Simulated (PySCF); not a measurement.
Localise calculation, with input and output: SiH$_{2}$F$_{2}$

The run: localise calculation of SiH$_{2}$F$_{2}$, SMILES [H][Si]([H])(F)F. Method and program: HCTH147/TZP, RKS, IEF-PCM solvent methanol (PySCF 2.14.0).

The geometry comes from this level: GFN2-xTB.

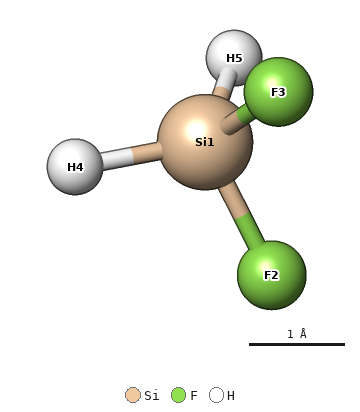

Fig. 1: The structure (ball-and-stick view, seen at a tilt; atoms are numbered from 1 in the order of the input).

Results in brief:

- outcome: converged
- total energy: −490.596248 hartree
- solvation energy: −0.003940 hartree
- basis functions: 147
- HOMO: −8.52 eV
- LUMO: −0.60 eV
- dipole moment: 2.22 D
- hardware: 1 thread of Intel Xeon (Granite Rapids), 64 GiB of memory available, shared host
- wall time: 12 s
- peak memory: 0.55 GiB

Notes:

Settings chosen away from the usual ones: tied set to false; cart set to true.

The input (run.py):
```python
# SiF2H2
import numpy
from pyscf import gto, dft, lo, solvent

mol = gto.Mole()
mol.atom = '''
Si  -0.091360   0.000560  -0.064290
F    0.009240  -0.018840   1.526500
F    1.436020   0.010630  -0.519740
H   -0.680140   1.257800  -0.455540
H   -0.673740  -1.250150  -0.486920
'''
mol.basis = 'tzp'
mol.max_memory = 1860
mol.cart = True
mol.verbose = 3
mol.build()

myscf = dft.RKS(mol)
myscf.xc = 'hcth147'
myscf = myscf.density_fit(auxbasis='cc-pvqz-jkfit')
myscf = myscf.PCM()
myscf.with_solvent.method = 'IEF-PCM'
myscf.with_solvent.eps = 32.613  # methanol
myscf.kernel()

energy = myscf.e_tot
print(f'total energy: {energy:.8f} hartree')
occ = myscf.mo_coeff[:, 0:mol.nelec[0]]
loc = lo.cholesky_mos(occ)
r1 = numpy.einsum('xij,ip,jp->px', mol.intor('int1e_r'), loc, loc)
spread = numpy.einsum('ij,ip,jp->p', mol.intor('int1e_r2'), loc, loc) - (r1 ** 2).sum(1)
centres = r1 * 0.529177
print('orbital  centre (A)  spread (bohr^2)')
for i, (c, s) in enumerate(zip(centres, spread), 1):
    print('%3d %9.4f %9.4f %9.4f %9.4f' % (i, *c, s))
```

Launched with:
```bash
OMP_NUM_THREADS=1 python run.py
```

The program's output:
```
WARN: PCM is an experimental feature. It is still in testing.
Features and APIs may be changed in the future.

converged SCF energy = -490.596248390882
total energy: -490.59624839 hartree
orbital  centre (A)  spread (bohr^2)
  1   -0.1015    0.0006   -0.0713    0.8509
  2   -0.1009    0.0007   -0.0709    0.5629
  3   -0.0775    0.0007   -0.0681    0.4942
  4   -0.0891    0.0002   -0.0492    0.4839
  5    0.0095   -0.0189    1.5283    0.1733
  6    1.4378    0.0106   -0.5201    0.1733
  7   -0.0192   -0.0001   -0.0118    9.3437
  8    0.1369   -0.0006    0.0956    6.2542
  9    1.3684    0.0102   -0.5019    2.1064
 10    0.0022   -0.0180    1.4566    2.1096
 11   -0.0077   -0.0180    1.4535    2.0524
 12    1.3504    0.0099   -0.4749    2.3478
 13   -0.0914    0.0006   -0.0643    0.0652
 14    0.0048   -0.0183    1.5084    1.4596
 15    1.4105    0.0104   -0.5105    1.4543
 16    0.6511   -0.0034    0.3959    6.7314
 17   -0.5079    0.0030   -0.3538    7.0702
```

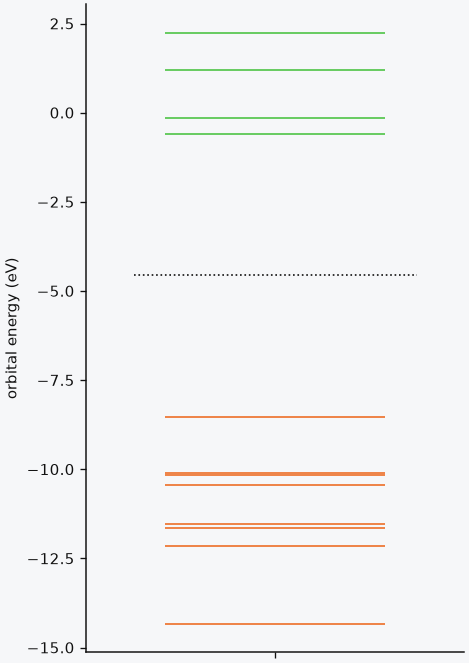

Fig. 2: Orbital energies near the frontier; the dotted line parts filled from empty levels, and levels within 0.02 eV of each other stand side by side. Highest filled −8.52 eV, lowest empty −0.60 eV, 7.92 eV apart.
